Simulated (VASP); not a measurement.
**Run report: HfH$_{14}$C$_{4}$N$_{2}$O$_{2}$, geometry relaxation (part 5 of 8)**

The same run, continued: HfH$_{14}$C$_{4}$N$_{2}$O$_{2}$ (23 atoms in the cell); Kohn-Sham DFT of a periodic cell, PBE, VASP PAW PBE potentials, recommended, no spin polarisation (VASP 6.6.1); cutoff 520 eV, 1×1×1 k-mesh, Gaussian smearing of 0.01 eV. The run did not end well. The run did not end well; see the last part.

Geometry of the input (Å; fractional positions):
```
16.0000  0.0000  0.0000
0.0000  16.3000  0.0000
0.0000  0.0000  16.6000
Hf 0.5665  0.5022  0.4987
O  0.6368  0.5712  0.5666
O  0.6368  0.4331  0.4309
H  0.6808  0.5747  0.6059
H  0.6602  0.3797  0.4207
H  0.5778  0.5940  0.3347
H  0.4759  0.6343  0.3177
H  0.5447  0.6840  0.3864
H  0.3778  0.6228  0.3917
H  0.3747  0.5206  0.4295
H  0.3885  0.6045  0.4969
H  0.3853  0.4506  0.5022
H  0.3975  0.3485  0.5385
H  0.3678  0.4284  0.6058
H  0.4694  0.3627  0.6745
H  0.5663  0.3413  0.6261
H  0.5531  0.4344  0.6809
N  0.4925  0.5748  0.4274
N  0.4925  0.4296  0.5700
C  0.5248  0.6250  0.3624
C  0.4027  0.5811  0.4370
C  0.4052  0.4132  0.5530
C  0.5222  0.3894  0.6425
```

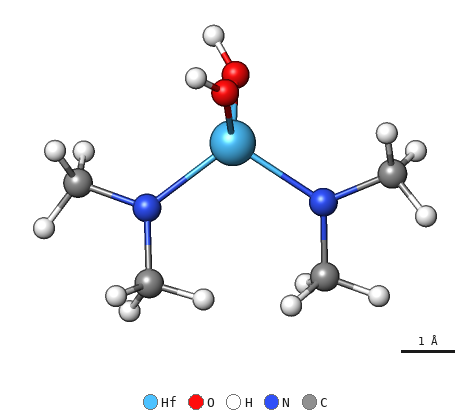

*The input geometry (ball-and-stick view of the molecule without its box, seen on its broad side).*

Parts of OUTCAR, continued
```
  FORCE on cell =-STRESS in cart. coord.  units (eV):
  Direction    XX          YY          ZZ          XY          YZ          ZX
  --------------------------------------------------------------------------------------
  -------------------------------------------------------------------------------------
  Total        4.0732941      2.7815224      3.2002239      0.2320247     -0.9533790     -0.1967015
  in kB        1.5074422      1.0293841      1.1843369      0.0858676     -0.3528259     -0.0727952
  external PRESSURE =       1.2403878 kB  Pullay stress =       0.0000000 kB

 VOLUME and BASIS-vectors are now :
 -----------------------------------------------------------------------------
  energy-cutoff  :      520.00
  volume of cell :     4329.28
      direct lattice vectors                 reciprocal lattice vectors
    16.000000000  0.000000000  0.000000000     0.062500000  0.000000000  0.000000000
     0.000000000 16.300000000  0.000000000     0.000000000  0.061349693  0.000000000
     0.000000000  0.000000000 16.600000000     0.000000000  0.000000000  0.060240964

 POSITION                                       TOTAL-FORCE (eV/Angst)
 -----------------------------------------------------------------------------------
      9.06353      8.18534      8.27904        -0.220040     -0.234079      0.137005
     10.18936      9.31118      9.40488        -0.142523     -0.070765     -0.046920
     10.18936      7.05951      7.15321        -0.037946      0.233654     -0.000734
     10.89356      9.36794     10.05727         0.103403      0.013093      0.020510
     10.56265      6.18982      6.98283         0.022069     -0.091284     -0.021234
      9.24448      9.68229      5.55577         0.370282      0.054410     -0.365043
      7.61416     10.33971      5.27402        -0.069183      0.123080     -0.490678
      8.71549     11.14919      6.41479         0.221510      0.638347     -0.194634
      6.04525     10.15166      6.50221        -0.377336      0.192873     -0.124294
      5.99573      8.48612      7.12918        -0.609799     -0.063498     -0.197174
      6.21664      9.85255      8.24884        -0.571303      0.183944      0.330838
      6.16415      7.34414      8.33585        -0.326844     -0.152892     -0.043119
      6.35980      5.68054      8.93894        -0.410228     -0.513256     -0.144059
      5.88559      6.98259     10.05668        -0.531800      0.093794      0.263273
      7.51089      5.91157     11.19640        -0.127069     -0.221582      0.394043
      9.06143      5.56370     10.39367         0.301523     -0.504510      0.266428
      8.84989      7.08009     11.30215         0.250549      0.045514      0.481119
      7.87996      9.36891      7.09547         0.368425     -0.561391      0.032327
      7.87996      7.00178      9.46261         0.292300      0.886736     -0.553180
      8.39654     10.18734      6.01601         0.160183     -0.329062      0.539307
      6.44251      9.47136      7.25406         0.537455      0.050599      0.238422
      6.48308      6.73522      9.18049         0.738904     -0.028096     -0.071609
      8.35597      6.34746     10.66561         0.057466      0.254373     -0.450594
 -----------------------------------------------------------------------------------
    total drift:                               -0.001381     -0.000015     -0.001101

  FREE ENERGIE OF THE ION-ELECTRON SYSTEM (eV)
  ---------------------------------------------------
  free  energy   TOTEN  =      -130.8769873151 eV

  energy  without entropy=     -130.8769873151  energy(sigma->0) =     -130.87698732

--------------------------------------- Ionic step        2  -------------------------------------------

 number of electron      62.0000002 magnetization

------------------------ aborting loop because EDIFF is reached ----------------------------------------

  FORCE on cell =-STRESS in cart. coord.  units (eV):
  Direction    XX          YY          ZZ          XY          YZ          ZX
  --------------------------------------------------------------------------------------
  -------------------------------------------------------------------------------------
  Total        1.6843641     -0.9714679      0.1915939      0.9020480     -2.3407166     -0.8272735
  in kB        0.6233485     -0.3595203      0.0709049      0.3338294     -0.8662510     -0.3061569
  external PRESSURE =       0.1115777 kB  Pullay stress =       0.0000000 kB

 VOLUME and BASIS-vectors are now :
 -----------------------------------------------------------------------------
  energy-cutoff  :      520.00
  volume of cell :     4329.28
      direct lattice vectors                 reciprocal lattice vectors
    16.000000000  0.000000000  0.000000000     0.062500000  0.000000000  0.000000000
     0.000000000 16.300000000  0.000000000     0.000000000  0.061349693  0.000000000
     0.000000000  0.000000000 16.600000000     0.000000000  0.000000000  0.060240964

 POSITION                                       TOTAL-FORCE (eV/Angst)
 -----------------------------------------------------------------------------------
      9.05292      8.17405      8.28565         0.864190      0.446278     -0.347707
     10.18249      9.30776      9.40261         0.269856     -0.025583      0.364321
     10.18753      7.07078      7.15317         0.321213     -0.606432     -0.197290
     10.89855      9.36857     10.05826        -0.321717     -0.029604     -0.360829
     10.56372      6.18542      6.98181        -0.272859      0.600850      0.112280
      9.26235      9.68491      5.53816        -0.027198      0.230090      0.041101
      7.61082     10.34565      5.25035         0.679283     -0.156055      0.475366
      8.72618     11.17998      6.40540        -0.046476     -0.236558     -0.229559
      6.02705     10.16096      6.49621         0.242844     -0.302016      0.476469
      5.96631      8.48306      7.11967        -0.063155      0.620342     -0.000197
      6.18908      9.86142      8.26480        -0.157923     -0.023192     -0.120717
      6.14838      7.33676      8.33377        -0.109464     -0.310926      0.145651
      6.34001      5.65578      8.93199         0.089926      0.310597      0.106931
      5.85994      6.98711     10.06938         0.430826     -0.186257     -0.646926
      7.50476      5.90088     11.21541         0.515329      0.331037     -0.374562
      9.07597      5.53936     10.40653        -0.216946      0.185937      0.176002
      8.86198      7.08229     11.32536        -0.062788     -0.342916     -0.111109
      7.89774      9.34183      7.09703        -0.278594     -0.051801     -0.117987
      7.89407      7.04456      9.43592        -0.353603     -0.716512      1.027638
      8.40427     10.17147      6.04203         0.191137      0.603902     -0.913235
      6.46844      9.47380      7.26557        -0.842116     -0.086142     -0.119330
      6.51873      6.73387      9.17703        -1.145632     -0.129546      0.109319
      8.35874      6.35973     10.64387         0.293869     -0.125493      0.504371
 -----------------------------------------------------------------------------------
    total drift:                               -0.001603      0.000180     -0.001218

  FREE ENERGIE OF THE ION-ELECTRON SYSTEM (eV)
  ---------------------------------------------------
  free  energy   TOTEN  =      -130.9131138600 eV

  energy  without entropy=     -130.9131138600  energy(sigma->0) =     -130.91311386

--------------------------------------- Ionic step        3  -------------------------------------------

 number of electron      62.0000004 magnetization

------------------------ aborting loop because EDIFF is reached ----------------------------------------

  FORCE on cell =-STRESS in cart. coord.  units (eV):
  Direction    XX          YY          ZZ          XY          YZ          ZX
  --------------------------------------------------------------------------------------
  -------------------------------------------------------------------------------------
  Total        2.6748048      0.6273755      1.4330290      0.5847792     -1.7146463     -0.5215073
  in kB        0.9898901      0.2321788      0.5303345      0.2164147     -0.6345553     -0.1929991
  external PRESSURE =       0.5841345 kB  Pullay stress =       0.0000000 kB

 VOLUME and BASIS-vectors are now :
 -----------------------------------------------------------------------------
  energy-cutoff  :      520.00
  volume of cell :     4329.28
      direct lattice vectors                 reciprocal lattice vectors
    16.000000000  0.000000000  0.000000000     0.062500000  0.000000000  0.000000000
     0.000000000 16.300000000  0.000000000     0.000000000  0.061349693  0.000000000
     0.000000000  0.000000000 16.600000000     0.000000000  0.000000000  0.060240964

 POSITION                                       TOTAL-FORCE (eV/Angst)
 -----------------------------------------------------------------------------------
      9.05764      8.17907      8.28271         0.347101      0.120182     -0.107481
     10.18555      9.30928      9.40362         0.090382     -0.045723      0.185728
     10.18835      7.06577      7.15319         0.166495     -0.241906     -0.112515
     10.89633      9.36829     10.05782        -0.136225     -0.010452     -0.195733
     10.56324      6.18737      6.98226        -0.146597      0.302768      0.055279
      9.25440      9.68374      5.54599         0.148701      0.156150     -0.141551
      7.61230     10.34301      5.26087         0.378614     -0.035336      0.070636
      8.72143     11.16629      6.40958         0.068867      0.143448     -0.224349
      6.03514     10.15682      6.49888        -0.028503     -0.095479      0.224188
      5.97938      8.48442      7.12390        -0.306203      0.332466     -0.087249
      6.20133      9.85748      8.25770        -0.345502      0.068721      0.078190
      6.15539      7.34004      8.33470        -0.211361     -0.239545      0.057880
      6.34880      5.66678      8.93508        -0.137180     -0.042499     -0.000767
      5.87134      6.98510     10.06373         0.021990     -0.073696     -0.281523
      7.50749      5.90563     11.20696         0.251053      0.095520     -0.044421
      9.06951      5.55018     10.40081         0.006230     -0.116158      0.222579
      8.85660      7.08131     11.31505         0.073323     -0.179169      0.150471
      7.88984      9.35387      7.09634         0.011711     -0.280954     -0.050549
      7.88780      7.02554      9.44779        -0.037920      0.018374      0.308235
      8.40084     10.17852      6.03046         0.146315      0.194487     -0.274650
      6.45691      9.47271      7.26045        -0.225107     -0.026448      0.025244
      6.50288      6.73447      9.17857        -0.307890     -0.085750      0.069073
      8.35751      6.35427     10.65353         0.171707      0.040997      0.073281
 -----------------------------------------------------------------------------------
    total drift:                               -0.000958     -0.000464     -0.000923

  FREE ENERGIE OF THE ION-ELECTRON SYSTEM (eV)
  ---------------------------------------------------
  free  energy   TOTEN  =      -130.9765142148 eV

  energy  without entropy=     -130.9765142148  energy(sigma->0) =     -130.97651421

[... ionic steps 4 to 57 ...]

--------------------------------------- Ionic step       58  -------------------------------------------

 number of electron      62.0000000 magnetization

------------------------ aborting loop because EDIFF is reached ----------------------------------------

  FORCE on cell =-STRESS in cart. coord.  units (eV):
  Direction    XX          YY          ZZ          XY          YZ          ZX
  --------------------------------------------------------------------------------------
  -------------------------------------------------------------------------------------
  Total       -0.5986868     -0.7347761     -0.6819990      0.1259661     -0.4344493      0.3323382
  in kB       -0.2215617     -0.2719255     -0.2523938      0.0466175     -0.1607807      0.1229915
  external PRESSURE =      -0.2486270 kB  Pullay stress =       0.0000000 kB

 VOLUME and BASIS-vectors are now :
 -----------------------------------------------------------------------------
  energy-cutoff  :      520.00
  volume of cell :     4329.28
      direct lattice vectors                 reciprocal lattice vectors
    16.000000000  0.000000000  0.000000000     0.062500000  0.000000000  0.000000000
     0.000000000 16.300000000  0.000000000     0.000000000  0.061349693  0.000000000
     0.000000000  0.000000000 16.600000000     0.000000000  0.000000000  0.060240964

 POSITION                                       TOTAL-FORCE (eV/Angst)
 -----------------------------------------------------------------------------------
      8.90932      8.16884      8.30453         0.166668     -0.027113      0.125486
     10.05474      9.16324      9.53790         0.152090     -0.000293     -0.048212
     10.10388      7.22436      7.06737        -0.211036      0.143512      0.089883
     10.91077      9.61645      9.53445        -0.187007     -0.047467      0.027141
     10.50144      6.35369      6.95447         0.027313     -0.072924     -0.027022
      9.53700      9.69119      6.02492        -0.055329      0.086156      0.017666
      8.03648      9.86208      5.08862         0.049851     -0.079105      0.151678
      8.51773     11.16941      6.20334         0.139264     -0.181425     -0.060983
      6.23257     10.79475      6.71832        -0.020454      0.096909     -0.010810
      5.69621      9.10861      6.76042         0.036649      0.060493      0.097643
      6.04033     10.01394      8.28539         0.027035     -0.218207     -0.178019
      6.12207      6.70472      8.23298         0.050657      0.068738     -0.117382
      6.53192      5.24388      9.14771         0.090016     -0.040983     -0.011493
      5.75740      6.62113      9.95863         0.085963     -0.011144      0.021412
      7.66627      6.35072     11.54985         0.060809      0.068392     -0.175006
      8.77106      5.34608     10.56982        -0.030289      0.158977      0.087864
      9.23199      7.02034     11.05152         0.108425     -0.049742     -0.032467
      7.77390      9.43972      7.18369         0.131641     -0.213607     -0.091325
      7.81051      6.92108      9.49005         0.249915      0.163546      0.027423
      8.49768     10.06194      6.08175        -0.130137      0.278598     -0.181866
      6.37898      9.83786      7.24470        -0.196315      0.112745      0.145629
      6.51662      6.34977      9.19499        -0.348920     -0.089996      0.025607
      8.40111      6.38616     10.71457        -0.196811     -0.206060      0.117154
 -----------------------------------------------------------------------------------
    total drift:                               -0.001024      0.000523      0.000494

  FREE ENERGIE OF THE ION-ELECTRON SYSTEM (eV)
  ---------------------------------------------------
  free  energy   TOTEN  =      -131.4023076410 eV

  energy  without entropy=     -131.4023076410  energy(sigma->0) =     -131.40230764

--------------------------------------- Ionic step       59  -------------------------------------------

 number of electron      62.0000000 magnetization

------------------------ aborting loop because EDIFF is reached ----------------------------------------

  FORCE on cell =-STRESS in cart. coord.  units (eV):
  Direction    XX          YY          ZZ          XY          YZ          ZX
  --------------------------------------------------------------------------------------
  -------------------------------------------------------------------------------------
  Total       -0.7226057     -0.8231697     -0.3528768      0.1904938     -0.2968718      0.2112855
  in kB       -0.2674215     -0.3046381     -0.1305924      0.0704978     -0.1098661      0.0781924
  external PRESSURE =      -0.2342174 kB  Pullay stress =       0.0000000 kB

 VOLUME and BASIS-vectors are now :
```

Cost: the PBE relaxation behind this (23 atoms in its input) lasted 87 min of wall time on 4 MPI ranks of Intel Xeon 6975P-C (Granite Rapids). The command was `mpirun -np 4 vasp_gam > vasp.out`. The host was shared with other jobs, which can slow a run.
